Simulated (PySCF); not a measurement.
# From one method to the next for Xe⁺, part 3 of 3

PySCF 2.14.0; each run moves one setting of the base script, with the edits that it forces. The steps go on from the part before.

**6. Hcth407**

Variant 4 changes functional: pw91 → hcth407.

The input, input.py:

```python
from pyscf import gto, dft

mol = gto.M(
    atom='Xe 0 0 0',
    basis='jorge-dzp-dkh',
    charge=1,
    spin=1,
    verbose=4,
)
mf = dft.UKS(mol, xc='hcth407')
mf = mf.sfx2c1e()
mf = mf.newton()
mf.kernel()
mf.analyze()
print('orbital energies (hartree):', [e[max(0, n-3):n+3].round(4) for e, n in zip(mf.mo_energy, mol.nelec)])
```

Command:

```console
> OMP_NUM_THREADS=1 python input.py
```

The program printed:

```text
[... 36 set-up lines left out, the same as in an earlier log ...]
XC functionals = hcth407
    A. D. Boese and N. C. Handy.,  J. Chem. Phys. 114, 5497 (2001)
[... 33 set-up lines left out, the same as in an earlier log ...]
[... the frontier-level lines of each cycle are left out ...]
[... 1 set-up line left out, the same as in an earlier log ...]
[... 1 set-up line left out, the same as in an earlier log ...]
[... 1 set-up line left out, the same as in an earlier log ...]
Initial guess E= -7443.35020419131  |g|= 0.395563
macro= 0  E= -7443.37063842284  delta_E= -0.0204342  |g|= 2.02826e-05  4 KF 16 JK
macro= 1  E= -7443.37063842283  delta_E= 9.09495e-13  |g|= 4.19514e-06  1 KF 2 JK
Canonicalize SCF orbitals
macro X = 2  E=-7443.37063842283  |g|= 4.19514e-06  total 6 KF 21 JK
converged SCF energy = -7443.37063842283  <S^2> = 0.75062553  2S+1 = 2.0006254
**** SCF Summaries ****
Total Energy =                       -7443.370638422834418
Nuclear Repulsion Energy =               0.000000000000000
One-electron Energy =               -10120.081771494651548
Two-electron Energy =                 2676.711133071817130
Two-electron Coulomb Energy =         2867.548360280483394
DFT Exchange-Correlation Energy =     -190.837227208666377
**** MO energy ****
                             alpha | beta                alpha | beta
MO #1   energy= -1262.56529045524  | -1262.56412589455  occ= 1 | 1
MO #2   energy= -198.621130368881  | -198.620525670395  occ= 1 | 1
MO #3   energy= -178.829076481587  | -178.827329064635  occ= 1 | 1
MO #4   energy= -178.826078894346  | -178.825432504613  occ= 1 | 1
MO #5   energy= -178.826078893495  | -178.825432503993  occ= 1 | 1
MO #6   energy= -42.1018538135746  | -42.1009855404178  occ= 1 | 1
MO #7   energy= -35.6692613542943  | -35.6674051898353  occ= 1 | 1
MO #8   energy= -35.6623125743363  | -35.6617020859942  occ= 1 | 1
MO #9   energy= -35.6623125707323  | -35.6617020827286  occ= 1 | 1
MO #10  energy= -26.0651984587587  | -26.0636286796949  occ= 1 | 1
MO #11  energy= -26.0636800101799  | -26.0624007433107  occ= 1 | 1
MO #12  energy= -26.0636800087028  | -26.0624007416232  occ= 1 | 1
MO #13  energy= -26.0590856767263  | -26.058684622294   occ= 1 | 1
MO #14  energy= -26.0590856764662  | -26.0586846221765  occ= 1 | 1
MO #15  energy= -8.35193441780883  | -8.35006243103762  occ= 1 | 1
MO #16  energy= -6.2515524954586   | -6.2480946173727   occ= 1 | 1
MO #17  energy= -6.23168828209906  | -6.23073333608209  occ= 1 | 1
MO #18  energy= -6.23168827259118  | -6.23073332778975  occ= 1 | 1
MO #19  energy= -2.46602875495791  | -2.46215806623207  occ= 1 | 1
MO #20  energy= -2.45929311134983  | -2.45659094718783  occ= 1 | 1
MO #21  energy= -2.45929309044049  | -2.45659093795137  occ= 1 | 1
MO #22  energy= -2.43945188435328  | -2.43891929962564  occ= 1 | 1
MO #23  energy= -2.43945187987899  | -2.43891929351775  occ= 1 | 1
MO #24  energy= -1.17880852082555  | -1.14304325638482  occ= 1 | 1
MO #25  energy= -0.697183326056874 | -0.626367838124949 occ= 1 | 1
MO #26  energy= -0.647072790032762 | -0.626367526538361 occ= 1 | 1
MO #27  energy= -0.647072780556991 | -0.625613308222476 occ= 1 | 0
MO #28  energy= -0.0441643005079892 | -0.0497740089140055 occ= 0 | 0
MO #29  energy= -0.0372394369842829 | -0.0400865030430319 occ= 0 | 0
MO #30  energy= -0.028789907447424 | -0.0362230061613674 occ= 0 | 0
MO #31  energy= -0.0287898884088043 | -0.0362229708885251 occ= 0 | 0
MO #32  energy= 1.01350800865946   | 1.07061599641247   occ= 0 | 0
MO #33  energy= 1.02480379815916   | 1.0706177389928    occ= 0 | 0
MO #34  energy= 1.02480383495717   | 1.07354969885681   occ= 0 | 0
MO #35  energy= 1.06195951472651   | 1.07355008804053   occ= 0 | 0
MO #36  energy= 1.06195953023584   | 1.08076976729339   occ= 0 | 0
MO #37  energy= 1.57353766706812   | 1.57399330885496   occ= 0 | 0
MO #38  energy= 1.57651872072939   | 1.57690009965415   occ= 0 | 0
MO #39  energy= 1.5765188072015    | 1.57690063136154   occ= 0 | 0
MO #40  energy= 1.58547213914858   | 1.58568299076387   occ= 0 | 0
MO #41  energy= 1.58547218607938   | 1.58568330643736   occ= 0 | 0
MO #42  energy= 1.60045371191187   | 1.60033434070642   occ= 0 | 0
MO #43  energy= 1.60045371559719   | 1.60033437541385   occ= 0 | 0
MO #44  energy= 33.1943778932516   | 33.1974009136765   occ= 0 | 0
MO #45  energy= 33.2037541395475   | 33.2045735906791   occ= 0 | 0
MO #46  energy= 33.203754143693    | 33.2045735987677   occ= 0 | 0
MO #47  energy= 144.488921631821   | 144.490153387433   occ= 0 | 0
MO #48  energy= 2298.079399419     | 2298.08060846313   occ= 0 | 0

To work with the spin densities directly, `use mulliken_meta_spin()` only printing them here.

 ** Mulliken spin pop alpha/beta on meta-lowdin orthogonal AOs **
 ** Mulliken Spin Density (per AO)  **
spin_pop of  0 Xe 1s       -0.00000
spin_pop of  0 Xe 2s        0.00000
spin_pop of  0 Xe 3s        0.00000
spin_pop of  0 Xe 4s       -0.00000
spin_pop of  0 Xe 5s        0.00001
spin_pop of  0 Xe 6s       -0.00022
spin_pop of  0 Xe 7s       -0.00005
spin_pop of  0 Xe 8s       -0.00000
spin_pop of  0 Xe 2px       0.00000
spin_pop of  0 Xe 2py       0.00000
spin_pop of  0 Xe 2pz       0.00000
spin_pop of  0 Xe 3px      -0.00000
spin_pop of  0 Xe 3py      -0.00000
spin_pop of  0 Xe 3pz      -0.00000
spin_pop of  0 Xe 4px       0.00043
spin_pop of  0 Xe 4py       0.00026
spin_pop of  0 Xe 4pz       0.00002
spin_pop of  0 Xe 5px       0.59927
spin_pop of  0 Xe 5py       0.36409
spin_pop of  0 Xe 5pz       0.01896
spin_pop of  0 Xe 6px       0.00519
spin_pop of  0 Xe 6py       0.00369
spin_pop of  0 Xe 6pz       0.00150
spin_pop of  0 Xe 7px       0.00344
spin_pop of  0 Xe 7py       0.00236
spin_pop of  0 Xe 7pz       0.00078
spin_pop of  0 Xe 3dxy     -0.00000
spin_pop of  0 Xe 3dyz     -0.00000
spin_pop of  0 Xe 3dz^2    -0.00000
spin_pop of  0 Xe 3dxz     -0.00000
spin_pop of  0 Xe 3dx2-y2   -0.00000
spin_pop of  0 Xe 4dxy     -0.00014
spin_pop of  0 Xe 4dyz     -0.00007
spin_pop of  0 Xe 4dz^2    -0.00007
spin_pop of  0 Xe 4dxz     -0.00009
spin_pop of  0 Xe 4dx2-y2   -0.00013
spin_pop of  0 Xe 5dxy      0.00032
spin_pop of  0 Xe 5dyz      0.00008
spin_pop of  0 Xe 5dz^2     0.00013
spin_pop of  0 Xe 5dxz      0.00010
spin_pop of  0 Xe 5dx2-y2    0.00014
spin_pop of  0 Xe 4f-3      0.00000
spin_pop of  0 Xe 4f-2      0.00000
spin_pop of  0 Xe 4f-1      0.00000
spin_pop of  0 Xe 4f+0      0.00000
spin_pop of  0 Xe 4f+1      0.00000
spin_pop of  0 Xe 4f+2      0.00000
spin_pop of  0 Xe 4f+3      0.00000
 ** Mulliken Spin Density (per atom)  **
spin density of  0 Xe =      1.00000
 ** Mulliken pop alpha/beta on meta-lowdin orthogonal AOs **
 ** Mulliken pop       alpha | beta **
pop of  0 Xe 1s        0.99999 | 0.99999
pop of  0 Xe 2s        0.99999 | 0.99999
pop of  0 Xe 3s        1.00000 | 1.00000
pop of  0 Xe 4s        0.99972 | 0.99973
pop of  0 Xe 5s        0.98786 | 0.98785
pop of  0 Xe 6s        0.00997 | 0.01019
pop of  0 Xe 7s        0.00186 | 0.00190
pop of  0 Xe 8s        0.00034 | 0.00034
pop of  0 Xe 2px       1.00000 | 1.00000
pop of  0 Xe 2py       1.00000 | 1.00000
pop of  0 Xe 2pz       1.00000 | 1.00000
pop of  0 Xe 3px       0.99999 | 0.99999
pop of  0 Xe 3py       0.99999 | 0.99999
pop of  0 Xe 3pz       0.99999 | 0.99999
pop of  0 Xe 4px       0.99949 | 0.99907
pop of  0 Xe 4py       0.99949 | 0.99922
pop of  0 Xe 4pz       0.99948 | 0.99946
pop of  0 Xe 5px       0.98845 | 0.38918
pop of  0 Xe 5py       0.98929 | 0.62519
pop of  0 Xe 5pz       0.99052 | 0.97156
pop of  0 Xe 6px       0.00719 | 0.00199
pop of  0 Xe 6py       0.00662 | 0.00293
pop of  0 Xe 6pz       0.00579 | 0.00429
pop of  0 Xe 7px       0.00488 | 0.00144
pop of  0 Xe 7py       0.00461 | 0.00225
pop of  0 Xe 7pz       0.00422 | 0.00344
pop of  0 Xe 3dxy      0.99999 | 0.99999
pop of  0 Xe 3dyz      0.99999 | 0.99999
pop of  0 Xe 3dz^2     0.99999 | 0.99999
pop of  0 Xe 3dxz      0.99999 | 0.99999
pop of  0 Xe 3dx2-y2    0.99999 | 0.99999
pop of  0 Xe 4dxy      0.99949 | 0.99963
pop of  0 Xe 4dyz      0.99955 | 0.99962
pop of  0 Xe 4dz^2     0.99955 | 0.99962
pop of  0 Xe 4dxz      0.99953 | 0.99962
pop of  0 Xe 4dx2-y2    0.99950 | 0.99962
pop of  0 Xe 5dxy      0.00069 | 0.00037
pop of  0 Xe 5dyz      0.00046 | 0.00039
pop of  0 Xe 5dz^2     0.00051 | 0.00039
pop of  0 Xe 5dxz      0.00049 | 0.00039
pop of  0 Xe 5dx2-y2    0.00052 | 0.00039
pop of  0 Xe 4f-3      0.00000 | 0.00000
pop of  0 Xe 4f-2      0.00000 | 0.00000
pop of  0 Xe 4f-1      0.00000 | 0.00000
pop of  0 Xe 4f+0      0.00000 | 0.00000
pop of  0 Xe 4f+1      0.00000 | 0.00000
pop of  0 Xe 4f+2      0.00000 | 0.00000
pop of  0 Xe 4f+3      0.00000 | 0.00000
In total            27.00000 | 26.00000
 ** Mulliken atomic charges   ( Nelec_alpha | Nelec_beta ) **
charge of  0Xe =      1.00000  (    27.00000     26.00000 )
Dipole moment(X, Y, Z, Debye): -0.00000, -0.00000,  0.00000
orbital energies (hartree): [array([-0.6972, -0.6471, -0.6471, -0.0442, -0.0372, -0.0288]), array([-1.143 , -0.6264, -0.6264, -0.6256, -0.0498, -0.0401])]
```

Run time: 3.1 s. Hardware: 1 thread of Intel Xeon Platinum 8259CL at 2.50GHz, shared host.

Outcome: E(SCF) = -7443.370638 Eh, 2 macro-iterations, ⟨S²⟩ = 0.751.

**7. All runs together**

This closing draws on all 3 parts.

```csv
run,E(SCF) (hartree),from base (eV),cycles,"gap, α spin (eV)"
base,-7440.118802,0,3 macro,15.83
b3lyp5,-7439.383394,not comparable,3 macro,17.29
ROKS,-7440.118577,+0.0061,3 macro,n/a
wb97m-v,-7439.057749,not comparable,2 macro,21.31
hcth407,-7443.370638,not comparable,2 macro,16.41
```

Wall time on 1 thread of Intel Xeon Platinum 8259CL at 2.50GHz, shared host, start-up included: base 3.5 s; b3lyp5 3.1 s; ROKS 3 s; wb97m-v 14 s; hcth407 3.1 s.

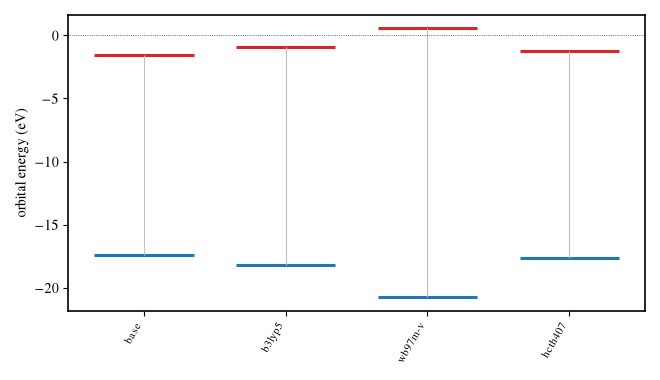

Highest filled (blue) and lowest empty (red) level of each run. Open-shell runs show the α spin alone.

In words: The α-spin gap between the frontier levels is 15.8 eV with pw91 (0 % exact exchange) and 17.3 eV with b3lyp5 (20 %): exact exchange opens it. A lower total energy from another functional means nothing by itself. The dearest run is “wb97m-v”, at 14 s against 3.5 s.
